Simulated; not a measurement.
## Electronic structure of AlClF2···CH4 in real space

```yaml
atoms:
  - { symbol: Al, position_ang: [-1.2654, 0.4642, 0.1928] }
  - { symbol: C, position_ang: [1.0834, -0.4862, -0.1789] }
  - { symbol: F, position_ang: [-1.7190, -0.1575, -1.2539] }
  - { symbol: F, position_ang: [-1.6055, -0.3885, 1.5536] }
  - { symbol: H, position_ang: [0.8604, 0.5412, -0.4986] }
  - { symbol: Cl, position_ang: [-0.9172, 2.5065, 0.3670] }
  - { symbol: H, position_ang: [0.4449, -0.8843, 0.6221] }
  - { symbol: H, position_ang: [2.0892, -0.4506, 0.2371] }
  - { symbol: H, position_ang: [1.0293, -1.1449, -1.0413] }
```

The product side of a reaction path; geometry: PBE0-D4/def2-TZVP.

Level of theory: RKS PBE0-D4/def2-TZVPP.

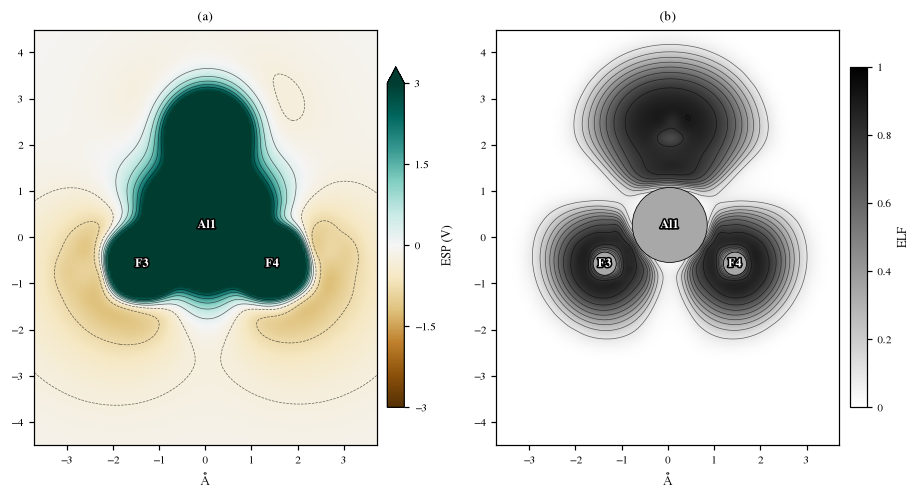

Figure 1. (a) molecular electrostatic potential; (b) electron localisation function on the plane of atoms F3, Al1 and F4. Grey discs cover the atomic cores in the ELF map.

What do the fields say about this system?

Answer. The section cuts through Al and F sites.
Al–F (1.64 Å): the ELF peaks at about 0.85 in the valence shell of F, 0.6 Å from its nucleus, and is about 0.35 at the midpoint.
The ELF also peaks beside F4, F3 and Cl6, away from the bonds: lone-pair regions.
Outside the dense part of the complex the potential is most negative (−1.2 V) near F4.

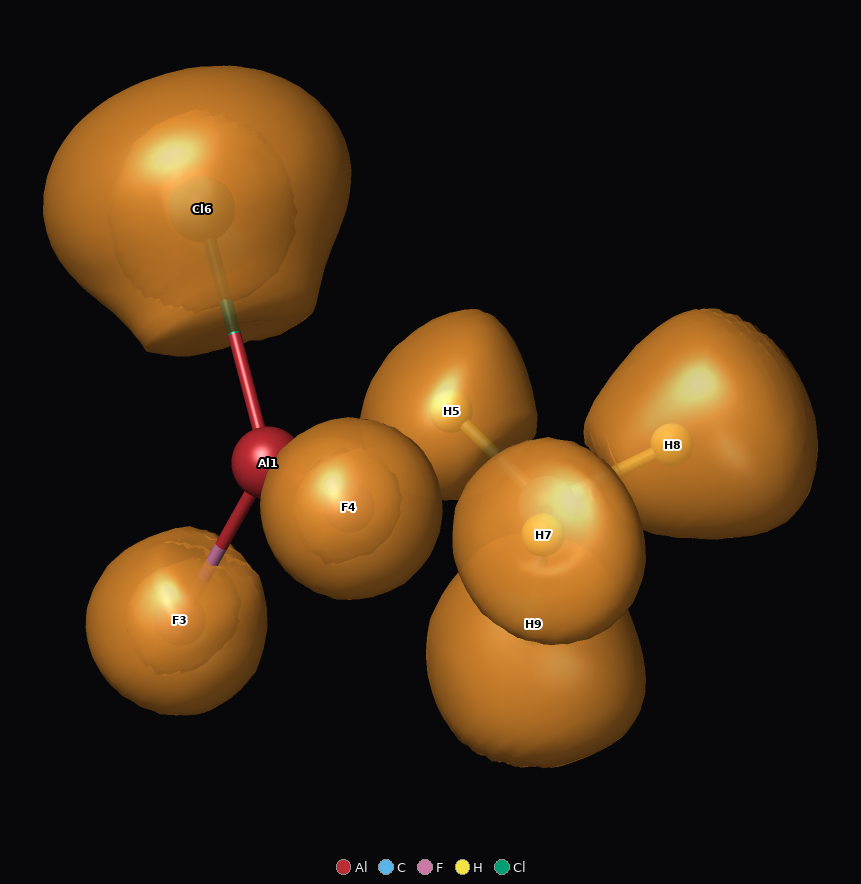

Figure 2. Isosurface of the ELF at 0.8 (orange), seen at a tilt. Core shells and regions of very low density are left out.

Identify the bonds, lone pairs and shells in this picture.

Answer. The ELF exceeds this value in four regions around hydrogen nuclei, one region on Cl in which the atom's valence shell and bonds are merged and two regions wrapped around F (the valence shell of each). Along the contacts the grid gives the following. C2···Al1 (2.56 Å): the ELF peaks at about 0.65 in the valence shell of C, 0.8 Å from its nucleus, and is about 0.40 at the midpoint.

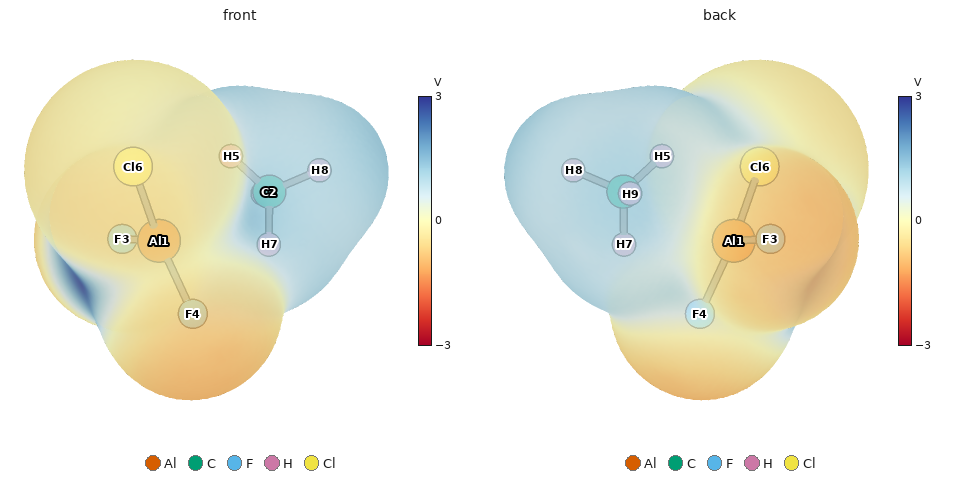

Figure 3. The electrostatic potential painted on the density surface at 0.001 e/bohr³, seen from the front and from behind; the colour scale runs from red (negative) to blue (positive).

Which sites attract a positive test charge, and which a negative one?

Answer. A positive charge is drawn to the negative regions and a negative charge to the positive ones. The most negative region (about −1.0 V) lies over F3 and F4, the most positive (about +2.3 V) over Al1.

Timing: the PBE0-D4/def2-TZVPP run behind this (9 atoms in its input) took 4.9 s (wall time) on 4 threads of Intel Xeon at 2.5 GHz. Command: `dft run in.yaml --threads 4 --pin off --events-out ev --progress --plain --max-ram 9574MiB`. The host was shared, so the time is rough. The program was a development build.
